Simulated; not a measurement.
# Li on the B site in BN: how the atoms around it move

Li on the B site in BN, a crystal with space group F4̄3m: charge state −1, in a supercell of 128 atoms whose total spin moment was set to 1 μB. The atoms were relaxed with r²SCAN.

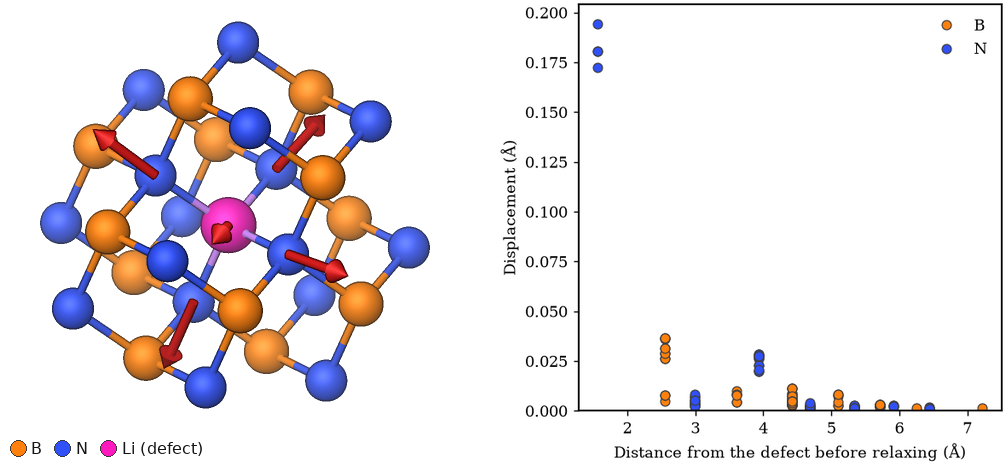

Left: the surroundings of the defect before relaxing, with arrows 8 times as long as the displacements. Right: how far each other atom moves.

The nearest neighbours of the Li atom are four N. Their distance from it grows from 1.56 to 1.75 Å on average. They don't all do so alike: afterwards they lie between 1.71 and 1.83 Å away. The largest displacement of another atom is 0.19 Å; beyond 5.1 Å, half the shortest distance between a defect and its periodic image, no atom moves by more than 0.01 Å.

Cost of the run (relaxation of atoms, r2SCAN, spin-polarised, LiB63N64, 128 atoms, charge -1, k-mesh 1×1×1, cutoff 500 eV): 10 min of wall time on 4 threads of Arm Neoverse V1, shared host.
